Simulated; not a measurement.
# Zr2Ti3Ge3O8: random occupations of a lattice

This session takes Zr2Ti3Ge3O8 and sets out to see how the arrangement of the elements on one lattice changes energy, volume and gap.

All numbers below are computed with an electronic-structure code (DFT PBE, scalar-relativistic, plane waves, PAW).

**1. The structure to begin with**

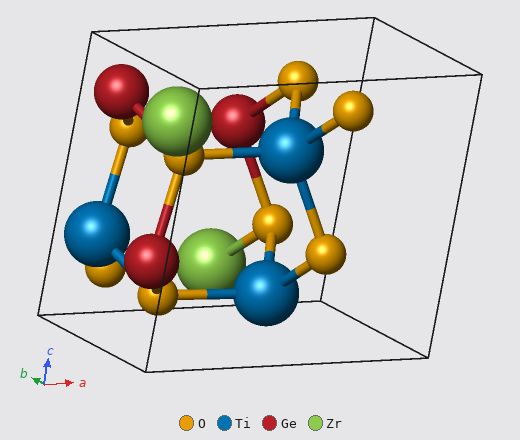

Start, viewed slightly off an axis; oxygen amber, titanium blue, germanium red, zirconium green. Each atom of the cell is drawn once.

The sites of an ideal wurtzite lattice, at a guessed lattice constant, take 3 Ge, 2 Zr, 3 Ti; 8 O (sublattices apart by semicolons), with a shake of 0.02 Å. Warren-Cowley parameters of the first shell (negative: unlike neighbours preferred): Ge-Ti -0.18, Ge-Zr -0.33, Ti-Zr -0.33. In a cell this small the draw can fall short of the order aimed at.

As a file:

```cif
data_structure
_symmetry_space_group_name_H-M 'P 1'
_symmetry_Int_Tables_number 1
_cell_length_a 5.6811
_cell_length_b 7.0137
_cell_length_c 7.0137
_cell_angle_alpha 120.000
_cell_angle_beta 90.000
_cell_angle_gamma 90.000
_cell_volume 242.03
loop_
_atom_site_label
_atom_site_type_symbol
_atom_site_fract_x
_atom_site_fract_y
_atom_site_fract_z
_atom_site_occupancy
O1 O 0.62195 0.16423 0.32707 1
O2 O 0.62240 0.16461 0.83234 1
O3 O 0.62282 0.66366 0.33234 1
O4 O 0.61730 0.66537 0.83731 1
O5 O 0.11963 0.33301 0.66745 1
O6 O 0.12337 0.33862 0.17280 1
O7 O 0.11842 0.83405 0.66728 1
O8 O 0.12633 0.83285 0.17187 1
Ti1 Ti 0.00248 0.66358 0.32914 1
Ti2 Ti 0.49804 0.33227 0.66595 1
Ti3 Ti 0.50413 0.32876 0.16292 1
Ge1 Ge 0.00418 0.16450 0.33318 1
Ge2 Ge 0.99359 0.66483 0.83144 1
Ge3 Ge 0.49959 0.83227 0.66597 1
Zr1 Zr 0.99837 0.15855 0.82858 1
Zr2 Zr 0.50007 0.83013 0.16726 1
```

**2. Relaxing on a coarse mesh**

A cheap relaxation: coarse mesh, no symmetry, loose thresholds.

input.yaml reads:

```yaml
crystal:
  lattice:
    - [0.0, 0.0, -5.68112535]
    - [3.5068675, 6.07407266, 0.0]
    - [3.5068675, -6.07407266, 0.0]
  atoms:
    - { symbol: O, position: [0.621945441, 0.1642293344, 0.32706715] }
    - { symbol: O, position: [0.6224018593, 0.1646070606, 0.8323359011] }
    - { symbol: O, position: [0.6228168147, 0.6636553117, 0.3323353963] }
    - { symbol: O, position: [0.617302795, 0.6653744942, 0.8373081623] }
    - { symbol: O, position: [0.119630192, 0.3330116372, 0.6674477844] }
    - { symbol: O, position: [0.1233664887, 0.3386198496, 0.1728026641] }
    - { symbol: O, position: [0.1184246923, 0.8340532177, 0.6672752737] }
    - { symbol: O, position: [0.1263329442, 0.8328538795, 0.1718665458] }
    - { symbol: Ti, position: [0.0024816663, 0.6635751808, 0.3291353166] }
    - { symbol: Ti, position: [0.4980446021, 0.3322736784, 0.6659463486] }
    - { symbol: Ti, position: [0.5041251891, 0.3287588846, 0.1629188154] }
    - { symbol: Ge, position: [0.004180493, 0.1645024458, 0.3331805056] }
    - { symbol: Ge, position: [0.9935885702, 0.6648334807, 0.8314395086] }
    - { symbol: Ge, position: [0.4995857891, 0.8322721109, 0.6659728614] }
    - { symbol: Zr, position: [0.9983733338, 0.1585482953, 0.8285823223] }
    - { symbol: Zr, position: [0.5000694514, 0.8301273658, 0.1672606713] }
  symmetry: { detect: false }
basis:
  ecutwfc: 420
kpoints:
  mp_grid: { grid: [2, 2, 2], shift: [0.5, 0.5, 0.5] }
hamiltonian:
  xc: pbe
scf:
  occupations: { method: gaussian, width: 0.1 }
  lower_state_search: "off"
output:
  forces: true
  stress: true
  eigenvalues: true
relax:
  adjacent_minimum: "off"
  f_tol: 0.04
  max_steps: 50
  cell: { stress_tol: 0.3 }
```

Started as:

```bash
$ dft run input.yaml --threads 4 --pin off --max-ram 9216MiB --backend cpu --events-out ev --progress --plain --runs-dir out
```

The log of the run, shortened:

```text
Warning: RAYON_NUM_THREADS=4 ignored (pool sized by the plan → 4); use --threads N
[...]
Pseudopotentials: kind: paw
Pseudopotential: O, paw, valence charge 6, recommended cutoff 420 eV (normal), O.paw
Pseudopotential: Ti, paw, valence charge 12, recommended cutoff 420 eV (normal), Ti.paw
Pseudopotential: Ge, paw, valence charge 14, recommended cutoff 420 eV (normal), Ge.paw
Pseudopotential: Zr, paw, valence charge 12, recommended cutoff 420 eV (normal), Zr.paw
Functional definition: PBE
[...]
Crystal: 16 atoms, lattice volume = 242.027 Å³
Basis set: ecut = 420 eV, 4729 PW (Γ), exchange–correlation on 80×96×96 points (8 copies of the dense FFT grid, shifted against one another)
[...]
relax step  13: F+E_penalty+E_count = -33304.29522676 eV  Δ(F+E_penalty+E_count) = -1.186e-1 eV  max|allowed force component| = 7.785e-1 eV/Å  Δτ_max = 0.1956 Å  P = -0.035 GPa  Ω = 241.495 Å³  energy of the carried Pulay correction = +1.324e-3 eV  (9 SCF iters, dr2 threshold 1.60e-6 eV, accepted)
[...]
relax step  16: F+E_penalty+E_count = -33304.57141560 eV  Δ(F+E_penalty+E_count) = -9.468e-2 eV  max|allowed force component| = 3.271e-1 eV/Å  Δτ_max = 0.1000 Å  P = -0.390 GPa  Ω = 241.359 Å³  energy of the carried Pulay correction = +1.662e-3 eV  (8 SCF iters, dr2 threshold 1.60e-6 eV, accepted)
relax step  17: F+E_penalty+E_count = -33304.63686085 eV  Δ(F+E_penalty+E_count) = -6.545e-2 eV  max|allowed force component| = 2.291e-1 eV/Å  Δτ_max = 0.1461 Å  P = +0.195 GPa  Ω = 239.122 Å³  energy of the carried Pulay correction = +7.265e-3 eV  (8 SCF iters, dr2 threshold 1.60e-6 eV, accepted)
```

[end of part 1 of 4]

Cost: 5 timed runs behind this (inputs of 16 atoms) took 71 s to 1.8 min of wall time each (median 91 s), on 4 threads of Intel Xeon 6975P-C (Granite Rapids). Of these: PBE single point (2 runs), 71 s to 1.7 min each; PBE cell relaxation (2 runs), 91 s to 1.8 min each. This isn't a like-for-like benchmark. The hosts were shared, and the program was a development build.
